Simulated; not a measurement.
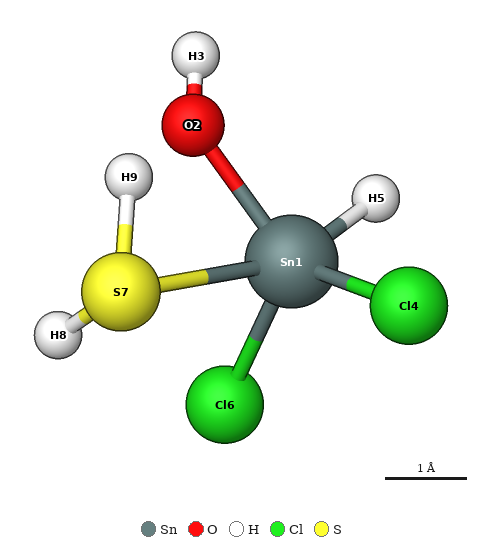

The structure as given in the input (ball-and-stick view, seen at a tilt; atoms are numbered from 1 in the order of the input). Sticks mark near contacts. Bond lengths as drawn: Cl–Sn 2.35 to 2.36 Å, H–O 0.96 Å, H–S 1.34 to 1.56 Å, H–Sn 1.70 Å, O–Sn 2.09 Å and S–Sn 2.71 Å.

Molecular dynamics, with input and output: SnH4SCl2O (part 1 of 3)

SnH4SCl2O, computed with RKS BHLYP-D4/def2-SVP.

It belongs to a series of runs on one base structure; here: dynamics from the highest image of the converged band. Figures and captions count atoms from 1; the log counts them from 0 in places.

The input:
```yaml
crystal:
  periodic: [false, false, false]
  atoms:
    - { symbol: Sn, position_ang: [0.089915, -0.280566, -0.047351] }
    - { symbol: O, position_ang: [-0.046529, -0.285106, 2.038718] }
    - { symbol: H, position_ang: [-0.564615, 0.261105, 2.63166] }
    - { symbol: Cl, position_ang: [2.087258, 0.509644, -0.993424] }
    - { symbol: H, position_ang: [-0.947544, 1.057908, -0.218381] }
    - { symbol: Cl, position_ang: [-1.105256, -1.936297, -1.229172] }
    - { symbol: S, position_ang: [1.493095, -2.262533, 1.161249] }
    - { symbol: H, position_ang: [0.518015, -3.170519, 1.004642] }
    - { symbol: H, position_ang: [0.691962, -1.330933, 2.118659] }
basis:
  gaussian: { orbitals: def2-SVP }
hamiltonian:
  xc: { name: BHLYP }
  dispersion: d4
md:
  timestep: 0.5
  n_steps: 200
  ensemble: nve
  temperature: 300.0
  initial_velocities: maxwell_boltzmann
  seed: 4563
```

Launch command:
```bash
dft run input.yaml --threads 4 --pin off --max-ram 5120MiB --backend cpu --events-out ev --progress --plain --runs-dir out
```

The program's output:
```
Engine: dft, aarch64-unknown-linux-gnu
Functional definition: BHLYP
  parameter a = 0.5
  exchange = (1 - a)*b88_x + a*exact_x
  correlation = lyp_c
1242 factors; integrals over basis functions are off by at most 3.6e-4 eV
mean field evaluation 1: about -43806.4461 eV, gradient 4.4e1 eV
mean field evaluation 2: about -43804.3445 eV, gradient 5.6e1 eV
mean field evaluation 4: about -43810.1557 eV, gradient 1.8e0 eV
mean field evaluation 8: about -43810.1684 eV, gradient 7.2e-2 eV
mean field evaluation 16: about -43810.1684 eV, gradient 1.9e-5 eV
mean field -43810.16842012 eV, -1609.9939938406 hartree, gradient 1.9e-5 eV, S^2 0.000000; 0 other end points of the search recorded, 0 dependent functions left out
the calculation of the forces begins
reference -43810.16859967 eV, -1609.9940004392 hartree; 42, 42 occupied and 72, 72 virtual orbitals, 1242 factors
md step     0: t =     0.00 fs  T =   300.0 K  F+E_penalty+E_count = -43810.61493819 eV  E_kin = 0.271446 eV  conserved = -43810.34349219 eV  (26 SCF iters)
these checks for a lower state are left out or cut short: starts, cluster_reference, orbital_swaps, neighbouring_geometries, increment
1242 factors; integrals over basis functions are off by at most 3.6e-4 eV
mean field -43810.16574105 eV, -1609.9938953867 hartree, gradient 1.2e-5 eV, S^2 0.000000; 0 other end points of the search recorded, 0 dependent functions left out
the calculation of the forces begins
reference -43810.16592043 eV, -1609.9939019786 hartree; 42, 42 occupied and 72, 72 virtual orbitals, 1242 factors
md step     1: t =     0.50 fs  T =   297.7 K  F+E_penalty+E_count = -43810.61284047 eV  E_kin = 0.269371 eV  conserved = -43810.34346987 eV  (30 SCF iters)
[... from here on the SCF iterations and repeated set-up lines of each step are left out, up to the last step ...]
md step     2: t =     1.00 fs  T =   291.3 K  F+E_penalty+E_count = -43810.60698523 eV  E_kin = 0.263581 eV  conserved = -43810.34340459 eV  (30 SCF iters)
md step     3: t =     1.50 fs  T =   281.9 K  F+E_penalty+E_count = -43810.59842345 eV  E_kin = 0.255094 eV  conserved = -43810.34332897 eV  (30 SCF iters)
md step     4: t =     2.00 fs  T =   270.9 K  F+E_penalty+E_count = -43810.58839139 eV  E_kin = 0.245116 eV  conserved = -43810.34327519 eV  (30 SCF iters)
md step     5: t =     2.50 fs  T =   259.2 K  F+E_penalty+E_count = -43810.57781945 eV  E_kin = 0.234563 eV  conserved = -43810.34325664 eV  (30 SCF iters)
md step     6: t =     3.00 fs  T =   247.4 K  F+E_penalty+E_count = -43810.56711816 eV  E_kin = 0.223854 eV  conserved = -43810.34326387 eV  (30 SCF iters)
md step     7: t =     3.50 fs  T =   235.5 K  F+E_penalty+E_count = -43810.55631851 eV  E_kin = 0.213045 eV  conserved = -43810.34327347 eV  (30 SCF iters)
md step     8: t =     4.00 fs  T =   223.4 K  F+E_penalty+E_count = -43810.54541284 eV  E_kin = 0.202146 eV  conserved = -43810.34326688 eV  (30 SCF iters)
md step     9: t =     4.50 fs  T =   211.5 K  F+E_penalty+E_count = -43810.53463201 eV  E_kin = 0.191392 eV  conserved = -43810.34324001 eV  (30 SCF iters)
md step    10: t =     5.00 fs  T =   200.4 K  F+E_penalty+E_count = -43810.52450148 eV  E_kin = 0.181298 eV  conserved = -43810.34320307 eV  (30 SCF iters)
md step    11: t =     5.50 fs  T =   190.7 K  F+E_penalty+E_count = -43810.51568082 eV  E_kin = 0.172509 eV  conserved = -43810.34317231 eV  (30 SCF iters)
md step    12: t =     6.00 fs  T =   183.0 K  F+E_penalty+E_count = -43810.50870708 eV  E_kin = 0.165546 eV  conserved = -43810.34316101 eV  (30 SCF iters)
md step    13: t =     6.50 fs  T =   177.5 K  F+E_penalty+E_count = -43810.50377915 eV  E_kin = 0.160604 eV  conserved = -43810.34317508 eV  (30 SCF iters)
md step    14: t =     7.00 fs  T =   174.0 K  F+E_penalty+E_count = -43810.50067553 eV  E_kin = 0.157466 eV  conserved = -43810.34320909 eV  (30 SCF iters)
md step    15: t =     7.50 fs  T =   172.0 K  F+E_penalty+E_count = -43810.49885110 eV  E_kin = 0.155603 eV  conserved = -43810.34324780 eV  (30 SCF iters)
md step    16: t =     8.00 fs  T =   170.7 K  F+E_penalty+E_count = -43810.49768646 eV  E_kin = 0.154415 eV  conserved = -43810.34327141 eV  (30 SCF iters)
md step    17: t =     8.50 fs  T =   169.7 K  F+E_penalty+E_count = -43810.49679350 eV  E_kin = 0.153525 eV  conserved = -43810.34326818 eV  (27 SCF iters)
md step    18: t =     9.00 fs  T =   169.1 K  F+E_penalty+E_count = -43810.49620509 eV  E_kin = 0.152963 eV  conserved = -43810.34324166 eV  (30 SCF iters)
md step    19: t =     9.50 fs  T =   169.2 K  F+E_penalty+E_count = -43810.49631029 eV  E_kin = 0.153097 eV  conserved = -43810.34321334 eV  (30 SCF iters)
md step    20: t =    10.00 fs  T =   170.5 K  F+E_penalty+E_count = -43810.49752309 eV  E_kin = 0.154314 eV  conserved = -43810.34320915 eV  (30 SCF iters)
md step    21: t =    10.50 fs  T =   173.1 K  F+E_penalty+E_count = -43810.49989308 eV  E_kin = 0.156654 eV  conserved = -43810.34323945 eV  (30 SCF iters)
md step    22: t =    11.00 fs  T =   176.5 K  F+E_penalty+E_count = -43810.50295885 eV  E_kin = 0.159671 eV  conserved = -43810.34328807 eV  (30 SCF iters)
md step    23: t =    11.50 fs  T =   179.8 K  F+E_penalty+E_count = -43810.50599998 eV  E_kin = 0.162678 eV  conserved = -43810.34332158 eV  (30 SCF iters)
md step    24: t =    12.00 fs  T =   182.6 K  F+E_penalty+E_count = -43810.50854619 eV  E_kin = 0.165234 eV  conserved = -43810.34331188 eV  (30 SCF iters)
md step    25: t =    12.50 fs  T =   185.2 K  F+E_penalty+E_count = -43810.51081085 eV  E_kin = 0.167558 eV  conserved = -43810.34325248 eV  (30 SCF iters)
md step    26: t =    13.00 fs  T =   188.6 K  F+E_penalty+E_count = -43810.51378631 eV  E_kin = 0.170624 eV  conserved = -43810.34316201 eV  (30 SCF iters)
md step    27: t =    13.50 fs  T =   194.4 K  F+E_penalty+E_count = -43810.51895535 eV  E_kin = 0.175882 eV  conserved = -43810.34307322 eV  (29 SCF iters)
md step    28: t =    14.00 fs  T =   204.2 K  F+E_penalty+E_count = -43810.52777429 eV  E_kin = 0.184756 eV  conserved = -43810.34301862 eV  (29 SCF iters)
md step    29: t =    14.50 fs  T =   219.0 K  F+E_penalty+E_count = -43810.54114970 eV  E_kin = 0.198130 eV  conserved = -43810.34301999 eV  (28 SCF iters)
md step    30: t =    15.00 fs  T =   238.7 K  F+E_penalty+E_count = -43810.55908716 eV  E_kin = 0.216005 eV  conserved = -43810.34308189 eV  (30 SCF iters)
md step    31: t =    15.50 fs  T =   262.4 K  F+E_penalty+E_count = -43810.58061186 eV  E_kin = 0.237420 eV  conserved = -43810.34319177 eV  (30 SCF iters)
md step    32: t =    16.00 fs  T =   288.1 K  F+E_penalty+E_count = -43810.60396678 eV  E_kin = 0.260642 eV  conserved = -43810.34332451 eV  (30 SCF iters)
md step    33: t =    16.50 fs  T =   313.4 K  F+E_penalty+E_count = -43810.62701515 eV  E_kin = 0.283563 eV  conserved = -43810.34345178 eV  (29 SCF iters, 3 dispersion substeps)
md step    34: t =    17.00 fs  T =   336.1 K  F+E_penalty+E_count = -43810.64770358 eV  E_kin = 0.304152 eV  conserved = -43810.34355116 eV  (29 SCF iters, 3 dispersion substeps)
md step    35: t =    17.50 fs  T =   354.6 K  F+E_penalty+E_count = -43810.66442869 eV  E_kin = 0.320815 eV  conserved = -43810.34361416 eV  (29 SCF iters, 3 dispersion substeps)
md step    36: t =    18.00 fs  T =   367.5 K  F+E_penalty+E_count = -43810.67620181 eV  E_kin = 0.332559 eV  conserved = -43810.34364248 eV  (27 SCF iters, 3 dispersion substeps)
md step    37: t =    18.50 fs  T =   374.7 K  F+E_penalty+E_count = -43810.68265253 eV  E_kin = 0.339014 eV  conserved = -43810.34363831 eV  (29 SCF iters, 3 dispersion substeps)
md step    38: t =    19.00 fs  T =   376.2 K  F+E_penalty+E_count = -43810.68401769 eV  E_kin = 0.340423 eV  conserved = -43810.34359432 eV  (29 SCF iters, 3 dispersion substeps)
md step    39: t =    19.50 fs  T =   373.3 K  F+E_penalty+E_count = -43810.68123754 eV  E_kin = 0.337739 eV  conserved = -43810.34349889 eV  (29 SCF iters, 3 dispersion substeps)
md step    40: t =    20.00 fs  T =   367.7 K  F+E_penalty+E_count = -43810.67608270 eV  E_kin = 0.332728 eV  conserved = -43810.34335515 eV  (29 SCF iters, 3 dispersion substeps)
md step    41: t =    20.50 fs  T =   362.3 K  F+E_penalty+E_count = -43810.67105378 eV  E_kin = 0.327859 eV  conserved = -43810.34319522 eV  (29 SCF iters, 3 dispersion substeps)
md step    42: t =    21.00 fs  T =   360.0 K  F+E_penalty+E_count = -43810.66885078 eV  E_kin = 0.325775 eV  conserved = -43810.34307580 eV  (29 SCF iters, 3 dispersion substeps)
md step    43: t =    21.50 fs  T =   363.0 K  F+E_penalty+E_count = -43810.67149702 eV  E_kin = 0.328447 eV  conserved = -43810.34304984 eV  (28 SCF iters, 3 dispersion substeps)
md step    44: t =    22.00 fs  T =   371.8 K  F+E_penalty+E_count = -43810.67951934 eV  E_kin = 0.336381 eV  conserved = -43810.34313857 eV  (28 SCF iters, 3 dispersion substeps)
md step    45: t =    22.50 fs  T =   384.9 K  F+E_penalty+E_count = -43810.69162125 eV  E_kin = 0.348304 eV  conserved = -43810.34331760 eV  (30 SCF iters, 3 dispersion substeps)
md step    46: t =    23.00 fs  T =   399.5 K  F+E_penalty+E_count = -43810.70504149 eV  E_kin = 0.361512 eV  conserved = -43810.34352986 eV  (30 SCF iters, 3 dispersion substeps)
md step    47: t =    23.50 fs  T =   411.9 K  F+E_penalty+E_count = -43810.71642547 eV  E_kin = 0.372714 eV  conserved = -43810.34371103 eV  (30 SCF iters, 3 dispersion substeps)
md step    48: t =    24.00 fs  T =   418.9 K  F+E_penalty+E_count = -43810.72283930 eV  E_kin = 0.379029 eV  conserved = -43810.34381010 eV  (30 SCF iters, 3 dispersion substeps)
md step    49: t =    24.50 fs  T =   418.6 K  F+E_penalty+E_count = -43810.72259400 eV  E_kin = 0.378794 eV  conserved = -43810.34380016 eV  (30 SCF iters, 3 dispersion substeps)
md step    50: t =    25.00 fs  T =   411.1 K  F+E_penalty+E_count = -43810.71569813 eV  E_kin = 0.372016 eV  conserved = -43810.34368202 eV  (30 SCF iters, 3 dispersion substeps)
md step    51: t =    25.50 fs  T =   398.3 K  F+E_penalty+E_count = -43810.70388037 eV  E_kin = 0.360398 eV  conserved = -43810.34348205 eV  (30 SCF iters, 3 dispersion substeps)
md step    52: t =    26.00 fs  T =   383.4 K  F+E_penalty+E_count = -43810.69019010 eV  E_kin = 0.346942 eV  conserved = -43810.34324853 eV  (30 SCF iters, 3 dispersion substeps)
md step    53: t =    26.50 fs  T =   370.5 K  F+E_penalty+E_count = -43810.67823579 eV  E_kin = 0.335194 eV  conserved = -43810.34304184 eV  (30 SCF iters, 3 dispersion substeps)
md step    54: t =    27.00 fs  T =   362.9 K  F+E_penalty+E_count = -43810.67123445 eV  E_kin = 0.328320 eV  conserved = -43810.34291493 eV  (30 SCF iters, 3 dispersion substeps)
md step    55: t =    27.50 fs  T =   362.8 K  F+E_penalty+E_count = -43810.67117645 eV  E_kin = 0.328283 eV  conserved = -43810.34289328 eV  (27 SCF iters, 3 dispersion substeps)
md step    56: t =    28.00 fs  T =   370.7 K  F+E_penalty+E_count = -43810.67841490 eV  E_kin = 0.335448 eV  conserved = -43810.34296677 eV  (30 SCF iters, 3 dispersion substeps)
md step    57: t =    28.50 fs  T =   385.4 K  F+E_penalty+E_count = -43810.69180498 eV  E_kin = 0.348705 eV  conserved = -43810.34309980 eV  (30 SCF iters, 3 dispersion substeps)
md step    58: t =    29.00 fs  T =   404.5 K  F+E_penalty+E_count = -43810.70924986 eV  E_kin = 0.365999 eV  conserved = -43810.34325056 eV  (30 SCF iters, 3 dispersion substeps)
md step    59: t =    29.50 fs  T =   425.5 K  F+E_penalty+E_count = -43810.72836338 eV  E_kin = 0.384977 eV  conserved = -43810.34338595 eV  (30 SCF iters, 3 dispersion substeps)
md step    60: t =    30.00 fs  T =   446.0 K  F+E_penalty+E_count = -43810.74701474 eV  E_kin = 0.403531 eV  conserved = -43810.34348364 eV  (30 SCF iters, 3 dispersion substeps)
md step    61: t =    30.50 fs  T =   464.4 K  F+E_penalty+E_count = -43810.76368903 eV  E_kin = 0.420158 eV  conserved = -43810.34353127 eV  (30 SCF iters, 3 dispersion substeps)
md step    62: t =    31.00 fs  T =   479.8 K  F+E_penalty+E_count = -43810.77769133 eV  E_kin = 0.434169 eV  conserved = -43810.34352232 eV  (30 SCF iters, 3 dispersion substeps)
md step    63: t =    31.50 fs  T =   492.7 K  F+E_penalty+E_count = -43810.78922842 eV  E_kin = 0.445768 eV  conserved = -43810.34346023 eV  (30 SCF iters, 3 dispersion substeps)
md step    64: t =    32.00 fs  T =   503.9 K  F+E_penalty+E_count = -43810.79931895 eV  E_kin = 0.455953 eV  conserved = -43810.34336557 eV  (30 SCF iters, 3 dispersion substeps)
md step    65: t =    32.50 fs  T =   515.2 K  F+E_penalty+E_count = -43810.80945056 eV  E_kin = 0.466175 eV  conserved = -43810.34327565 eV  (30 SCF iters, 3 dispersion substeps)
md step    66: t =    33.00 fs  T =   528.0 K  F+E_penalty+E_count = -43810.82099688 eV  E_kin = 0.477764 eV  conserved = -43810.34323268 eV  (30 SCF iters, 3 dispersion substeps)
md step    67: t =    33.50 fs  T =   543.0 K  F+E_penalty+E_count = -43810.83457984 eV  E_kin = 0.491317 eV  conserved = -43810.34326298 eV  (30 SCF iters, 3 dispersion substeps)
md step    68: t =    34.00 fs  T =   559.6 K  F+E_penalty+E_count = -43810.84967964 eV  E_kin = 0.506318 eV  conserved = -43810.34336208 eV  (30 SCF iters, 3 dispersion substeps)
md step    69: t =    34.50 fs  T =   576.0 K  F+E_penalty+E_count = -43810.86470597 eV  E_kin = 0.521208 eV  conserved = -43810.34349758 eV  (30 SCF iters, 3 dispersion substeps)
md step    70: t =    35.00 fs  T =   590.0 K  F+E_penalty+E_count = -43810.87748929 eV  E_kin = 0.533863 eV  conserved = -43810.34362657 eV  (29 SCF iters, 3 dispersion substeps)
md step    71: t =    35.50 fs  T =   599.3 K  F+E_penalty+E_count = -43810.88594321 eV  E_kin = 0.542230 eV  conserved = -43810.34371281 eV  (29 SCF iters, 3 dispersion substeps)
md step    72: t =    36.00 fs  T =   602.2 K  F+E_penalty+E_count = -43810.88864361 eV  E_kin = 0.544910 eV  conserved = -43810.34373339 eV  (29 SCF iters, 3 dispersion substeps)
md step    73: t =    36.50 fs  T =   598.5 K  F+E_penalty+E_count = -43810.88520762 eV  E_kin = 0.541528 eV  conserved = -43810.34367940 eV  (29 SCF iters, 3 dispersion substeps)
md step    74: t =    37.00 fs  T =   588.9 K  F+E_penalty+E_count = -43810.87644832 eV  E_kin = 0.532891 eV  conserved = -43810.34355737 eV  (27 SCF iters, 3 dispersion substeps)
md step    75: t =    37.50 fs  T =   575.7 K  F+E_penalty+E_count = -43810.86428082 eV  E_kin = 0.520891 eV  conserved = -43810.34338985 eV  (29 SCF iters, 3 dispersion substeps)
md step    76: t =    38.00 fs  T =   561.6 K  F+E_penalty+E_count = -43810.85135905 eV  E_kin = 0.508145 eV  conserved = -43810.34321366 eV  (29 SCF iters, 3 dispersion substeps)
md step    77: t =    38.50 fs  T =   549.7 K  F+E_penalty+E_count = -43810.84048390 eV  E_kin = 0.497413 eV  conserved = -43810.34307132 eV  (29 SCF iters, 3 dispersion substeps)
md step    78: t =    39.00 fs  T =   542.6 K  F+E_penalty+E_count = -43810.83392194 eV  E_kin = 0.490923 eV  conserved = -43810.34299894 eV  (29 SCF iters, 3 dispersion substeps)
md step    79: t =    39.50 fs  T =   541.3 K  F+E_penalty+E_count = -43810.83282276 eV  E_kin = 0.489807 eV  conserved = -43810.34301620 eV  (30 SCF iters, 3 dispersion substeps)
md step    80: t =    40.00 fs  T =   545.7 K  F+E_penalty+E_count = -43810.83689663 eV  E_kin = 0.493775 eV  conserved = -43810.34312194 eV  (30 SCF iters, 3 dispersion substeps)
md step    81: t =    40.50 fs  T =   553.9 K  F+E_penalty+E_count = -43810.84443969 eV  E_kin = 0.501148 eV  conserved = -43810.34329213 eV  (30 SCF iters, 3 dispersion substeps)
md step    82: t =    41.00 fs  T =   562.8 K  F+E_penalty+E_count = -43810.85272372 eV  E_kin = 0.509239 eV  conserved = -43810.34348455 eV  (30 SCF iters, 3 dispersion substeps)
md step    83: t =    41.50 fs  T =   569.2 K  F+E_penalty+E_count = -43810.85868212 eV  E_kin = 0.515035 eV  conserved = -43810.34364712 eV  (30 SCF iters, 3 dispersion substeps)
md step    84: t =    42.00 fs  T =   570.3 K  F+E_penalty+E_count = -43810.85974780 eV  E_kin = 0.516016 eV  conserved = -43810.34373164 eV  (30 SCF iters, 3 dispersion substeps)
md step    85: t =    42.50 fs  T =   564.7 K  F+E_penalty+E_count = -43810.85461748 eV  E_kin = 0.510908 eV  conserved = -43810.34370990 eV  (30 SCF iters, 3 dispersion substeps)
md step    86: t =    43.00 fs  T =   552.7 K  F+E_penalty+E_count = -43810.84368694 eV  E_kin = 0.500102 eV  conserved = -43810.34358495 eV  (30 SCF iters, 3 dispersion substeps)
md step    87: t =    43.50 fs  T =   536.7 K  F+E_penalty+E_count = -43810.82898053 eV  E_kin = 0.485588 eV  conserved = -43810.34339270 eV  (30 SCF iters, 3 dispersion substeps)
md step    88: t =    44.00 fs  T =   519.9 K  F+E_penalty+E_count = -43810.81357568 eV  E_kin = 0.470388 eV  conserved = -43810.34318785 eV  (30 SCF iters, 3 dispersion substeps)
md step    89: t =    44.50 fs  T =   505.9 K  F+E_penalty+E_count = -43810.80072965 eV  E_kin = 0.457703 eV  conserved = -43810.34302616 eV  (30 SCF iters, 3 dispersion substeps)
```

Time and hardware: the BHLYP-D4/def2-SVP dynamics run behind this (9 atoms in its input) took 7.2 min of wall time on 4 threads of Arm Neoverse V1, with a peak memory of 0.32 GiB. The host was shared, and the program was a development build.
